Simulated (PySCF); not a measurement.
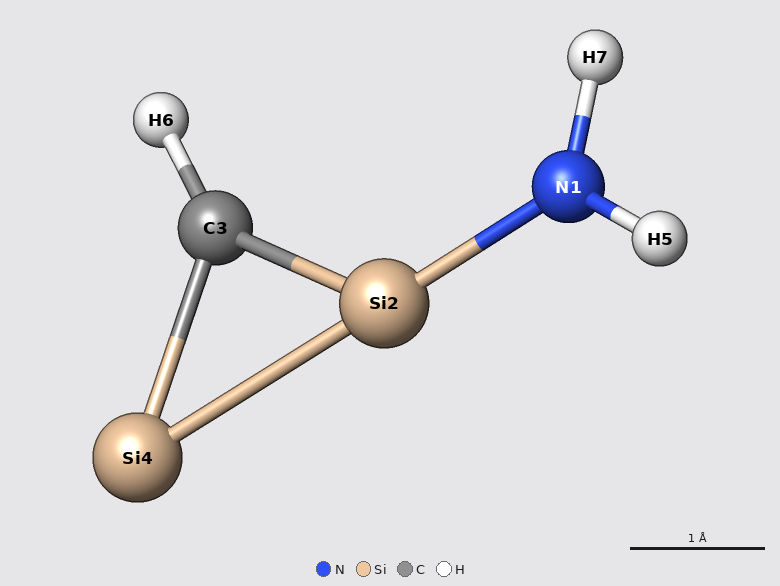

The view is orthographic, and the bar gives the scale. The geometry was computed by an optimisation with PBE-D4/def2-SVP. No frequency run is at hand to confirm it as a minimum.

Give an XYZ file in the frame of the picture: x to the right, y up, z towards the viewer, origin at the mean of the atomic positions.

```xyz
7
CH3NSi2
N    1.34   0.30   0.75
Si  -0.03  -0.57   0.23
C   -1.30   0.00  -0.87
Si  -1.88  -1.72  -0.50
H    2.02  -0.08   1.41
H   -1.70   0.80  -1.50
H    1.54   1.27   0.48
```

Time and hardware: the calculation behind this (7 atoms in its input) took 61 s on 2 threads of virtual AMD Turin. The host was shared, so the time is rough.
